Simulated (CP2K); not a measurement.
# HF/STO-3G run of C2H5N (N-methylmethanimine)

Aim: the vertical electron affinity of C2H5N (N-methylmethanimine) at HF/STO-3G, from 2 runs. 

Program for the calculation: CP2K 2026.2.

3 further runs of the same task are left out: 3 that didn't finish.

### Step 1. The structure to begin with

C2H5N has 8 atoms, charge 0, and is taken as a singlet. As SMILES, `C=NC`. The coordinates come from a PBE0-D4/def2-TZVP relaxation.

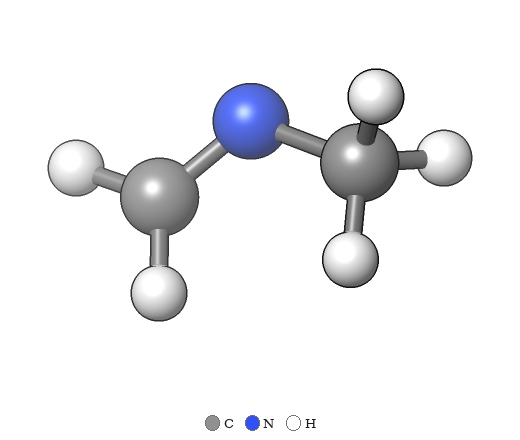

Viewed from a chosen angle; carbon grey, nitrogen blue, hydrogen white.

### Step 2. The energy at HF/STO-3G

Contents of gas.inp:

```
&GLOBAL
   PROJECT gas
   RUN_TYPE ENERGY
   PRINT_LEVEL MEDIUM
&END GLOBAL
&FORCE_EVAL
   METHOD QUICKSTEP
   &DFT
      BASIS_SET_FILE_NAME ./sto_3g.basis
      POTENTIAL_FILE_NAME POTENTIAL
      CHARGE 0
      MULTIPLICITY 1
      &QS
         METHOD GAPW
         EPS_DEFAULT 1.0E-10
      &END QS
      # real-space grids
      &MGRID
         CUTOFF 280
         REL_CUTOFF 50
         NGRIDS 4
      &END MGRID
      &POISSON
         PERIODIC NONE
         POISSON_SOLVER WAVELET
      &END POISSON
      # self-consistent field
      &SCF
         SCF_GUESS ATOMIC
         EPS_SCF 1.0E-07
         MAX_SCF 80
         ADDED_MOS 5
         &DIAGONALIZATION
            ALGORITHM STANDARD
         &END DIAGONALIZATION
         &MIXING
            METHOD DIRECT_P_MIXING
            ALPHA 0.4
         &END MIXING
      &END SCF
      # exchange and correlation
      &XC
         &XC_FUNCTIONAL NONE
         &END XC_FUNCTIONAL
         &HF
            FRACTION 1
            &SCREENING
               EPS_SCHWARZ 1.0E-10
               SCREEN_ON_INITIAL_P F
            &END SCREENING
            &INTERACTION_POTENTIAL
               POTENTIAL_TYPE COULOMB
            &END INTERACTION_POTENTIAL
            &MEMORY
               MAX_MEMORY 1050
            &END MEMORY
         &END HF
      &END XC
      &PRINT
         &MOMENTS
            PERIODIC F
            REFERENCE COM
            MAX_MOMENT 1
         &END MOMENTS
         &MO ON
            ENERGIES T
            OCCUPATION_NUMBERS T
            NDIGITS 6
            &EACH
               QS_SCF 0
            &END EACH
            ADD_LAST NUMERIC
         &END MO
         &LOWDIN ON
         &END LOWDIN
         &HIRSHFELD OFF
         &END HIRSHFELD
      &END PRINT
   &END DFT
   &SUBSYS
      &CELL
         ABC [angstrom] 13 13 13
         PERIODIC NONE
      &END CELL
      &COORD
         UNIT bohr
         C     -1.3422725     1.4146490    -1.4915608
         N      0.8428179     0.5922402    -1.0552231
         C      1.1786222    -1.0658055     1.0735534
         H     -2.9955939     0.9301232    -0.3286234
         H     -1.6489750     2.6716948    -3.0932927
         H     -0.5723980    -1.4346801     2.1310442
         H      1.9581342    -2.8612343     0.4119603
         H      2.5796651    -0.2467982     2.3521421
      &END COORD
      &TOPOLOGY
         &CENTER_COORDINATES
         &END CENTER_COORDINATES
      &END TOPOLOGY
      &KIND C
         BASIS_SET STO-3G
         POTENTIAL ALL
         LEBEDEV_GRID 194
         RADIAL_GRID 100
      &END KIND
      &KIND N
         BASIS_SET STO-3G
         POTENTIAL ALL
         LEBEDEV_GRID 194
         RADIAL_GRID 100
      &END KIND
      &KIND H
         BASIS_SET STO-3G
         POTENTIAL ALL
         LEBEDEV_GRID 194
         RADIAL_GRID 100
      &END KIND
   &END SUBSYS
&END FORCE_EVAL
```

Command:

```bash
OMP_NUM_THREADS=1 cp2k.psmp -i gas.inp > gas.out 2>&1
```

Output:

```text
CP2K| version string:                                       CP2K version 2026.2
[...]
 GLOBAL| Method name                                                        CP2K
[...]
 GLOBAL| Run type                                                         ENERGY
[...]
 DFT| Spin restricted Kohn-Sham (RKS) calculation                            RKS
 DFT| Multiplicity                                                             1
[...]
 DFT| Charge                                                                   0
[...]
 QS| Method:                                                                GAPW
[...]
 QS| Density cutoff [a.u.]:                                                140.0
[...]
 QS| Relative density cutoff [a.u.]:                                        25.0
[...]
                             - Atoms:                                          8
[...]
                             - Spherical basis functions:                     20
[...]
 Number of electrons:                                                         24
[...]
     1 P_Mix/Diag. 0.40E+00    2.0     1.19006262      -131.0241077749 -1.31E+02
[...]
    17 DIIS/Diag.  0.42E-07    1.3     0.00000003      -131.4061335849  8.53E-14
  *** SCF run converged in    17 steps ***
[...]
  Overlap energy of the core charge distribution:               0.00000669349973
  Self energy of the core charge distribution:               -113.07743977563398
  Core Hamiltonian energy:                                    -18.09994020779295
  Hartree energy:                                              44.66801493877450
  Exchange-correlation energy:                                  0.00000000000000
  Hartree-Fock Exchange energy:                               -18.77938322832335
[...]
                     Mulliken Population Analysis
 #  Atom  Element  Kind  Atomic population                           Net charge
       1     C        1          6.006381                             -0.006381
       2     N        2          7.235166                             -0.235166
       3     C        1          6.098652                             -0.098652
       4     H        3          0.947344                              0.052656
       5     H        3          0.928465                              0.071535
       6     H        3          0.942786                              0.057214
       7     H        3          0.920579                              0.079421
       8     H        3          0.920627                              0.079373
 # Total charge                             24.000000                 -0.000000
[...]
  Dipole moment [Debye]
    X= -0.1106129E+01 Y= -0.4482280E+00 Z=  0.9412225E+00  Total=      1.5199767
 ENERGY| Total FORCE_EVAL ( QS ) energy [hartree]           -131.406133584891251
[...]
```

Wall time 24 s (1 thread of Arm Neoverse V1, shared host); peak memory 0.85 GiB.

### Step 3. The doublet anion, same level

Contents of qs.inp:

```
&GLOBAL
    PROJECT_NAME qs
    RUN_TYPE ENERGY
    PRINT_LEVEL MEDIUM
&END

&FORCE_EVAL
    METHOD QS
    &DFT
        BASIS_SET_FILE_NAME ./sto_3g.basis
        POTENTIAL_FILE_NAME POTENTIAL
        CHARGE -1
        MULTIPLICITY 2
        UKS T
        &QS
            METHOD GAPW
            EPS_DEFAULT 1.0E-10
        &END
        &MGRID
            CUTOFF 280
            REL_CUTOFF 50
            NGRIDS 4
        &END
        &POISSON
            PERIODIC NONE
            POISSON_SOLVER WAVELET
        &END
        &SCF
            SCF_GUESS ATOMIC
            EPS_SCF 1.0E-06
            MAX_SCF 40
            &OT
                MINIMIZER DIIS
                PRECONDITIONER FULL_ALL
            &END
            &OUTER_SCF
                EPS_SCF 1.0E-06
                MAX_SCF 5
            &END
        &END
        &XC
            &XC_FUNCTIONAL NONE
            &END
            &HF
                FRACTION 1
                &SCREENING
                    EPS_SCHWARZ 1.0E-10
                &END
                &MEMORY
                    MAX_MEMORY 1050
                &END
            &END
        &END
        &PRINT
            &MOMENTS
                PERIODIC F
                REFERENCE COM
                MAX_MOMENT 1
            &END
            &MO_CUBES
                NLUMO 5
                NHOMO -1
                WRITE_CUBE F
            &END
            &LOWDIN ON
            &END
            &HIRSHFELD OFF
            &END
        &END
    &END
    &SUBSYS
        &CELL
            ABC 13 13 13
            PERIODIC NONE
        &END
        &COORD
            SCALED T
            C    0.45382692   0.56144231   0.45436923
            N    0.54277308   0.52796538   0.47213077
            C    0.55644231   0.46047308   0.55878462
            H    0.38652692   0.54171923   0.50170769
            H    0.44134231   0.61261154   0.38916923
            H    0.48516538   0.44545769   0.60183077
            H    0.58817308   0.38738846   0.53185385
            H    0.61347308   0.49381154   0.61083077
        &END
        &KIND C
            BASIS_SET STO-3G
            POTENTIAL ALL
            LEBEDEV_GRID 194
            RADIAL_GRID 100
        &END
        &KIND N
            BASIS_SET STO-3G
            POTENTIAL ALL
            LEBEDEV_GRID 194
            RADIAL_GRID 100
        &END
        &KIND H
            BASIS_SET STO-3G
            POTENTIAL ALL
            LEBEDEV_GRID 194
            RADIAL_GRID 100
        &END
    &END
&END
```

Command:

```bash
OMP_NUM_THREADS=1 cp2k.psmp qs.inp > qs.out
```

Output, shortened:

```text
CP2K| version string:                                       CP2K version 2026.2
[...]
 GLOBAL| Method name                                                        CP2K
[...]
 GLOBAL| Run type                                                         ENERGY
[...]
 DFT| Spin unrestricted (spin-polarized) Kohn-Sham calculation               UKS
 DFT| Multiplicity                                                             2
[...]
 DFT| Charge                                                                  -1
[...]
 QS| Method:                                                                GAPW
[...]
 QS| Density cutoff [a.u.]:                                                140.0
[...]
 QS| Relative density cutoff [a.u.]:                                        25.0
[...]
                             - Atoms:                                          8
[...]
                             - Spherical basis functions:                     20
[...]
 Number of electrons:                                                         13
[...]
     1 OT DIIS     0.15E+00    2.2     0.20333004      -124.4525210325 -1.24E+02
[...]
     7 OT DIIS     0.15E+00    1.7     0.00000080      -131.1492322534 -1.62E-10
  *** SCF run converged in     7 steps ***
[...]
  Overlap energy of the core charge distribution:               0.00000669349235
  Self energy of the core charge distribution:               -113.07743977563398
  Core Hamiltonian energy:                                    -16.64809940771625
  Hartree energy:                                              43.92757791723405
  Exchange-correlation energy:                                  0.00000000000000
  Hartree-Fock Exchange energy:                               -19.34608382186394
[...]
                     Mulliken Population Analysis
 #  Atom  Element  Kind  Atomic population (alpha,beta) Net charge  Spin moment
       1     C        1         3.420537     2.808700    -0.229237     0.611837
       2     N        2         3.992826     3.476684    -0.469510     0.516142
       3     C        1         3.010720     3.076816    -0.087536    -0.066095
       4     H        3         0.521608     0.575046    -0.096654    -0.053439
[...]
  Dipole moment [Debye]
    X=  0.4015532E+00 Y= -0.1549635E+01 Z=  0.1963053E+01  Total=      2.5330201
[...]
 HOMO - LUMO gap [eV] :   18.578516
 ENERGY| Total FORCE_EVAL ( QS ) energy [hartree]           -131.149232253400328
[...]
```

Wall time 82 s (1 thread of Arm Neoverse V1, shared host); peak memory 0.91 GiB.

### Step 4. What came out

Level: HF/STO-3G.

| quantity | value |
| --- | --- |
| singlet C2H5N: total energy | -131.40613 Eh |
| singlet C2H5N: dipole moment | 1.52 D |
| singlet C2H5N: HOMO energy | -9.15 eV |
| singlet C2H5N: LUMO energy | 8.24 eV |
| singlet C2H5N: HOMO–LUMO gap | 17.39 eV |
| doublet anion: total energy | -131.14923 Eh |
| doublet anion: HOMO energy (highest over α and β) | 5.74 eV |
| doublet anion: LUMO energy (lowest over α and β) | 20.38 eV |
| doublet anion: ⟨S²⟩ | 0.756 |
| vertical electron affinity (to the doublet anion) | -6.991 eV |

**Reading.** The anion lies 6.99 eV (674 kJ/mol) above the neutral: the electron isn't bound at this level, and such a value depends on the basis. Without diffuse functions anions come out too high. Hartree–Fock misses the correlation that binds many anions. In a minimal basis such a difference can be off by several eV, whatever the method. The HOMO (doublet anion) lies at positive energy, 5.74 eV: the electron is unbound at this level or held by a compact basis; values depend on the basis.
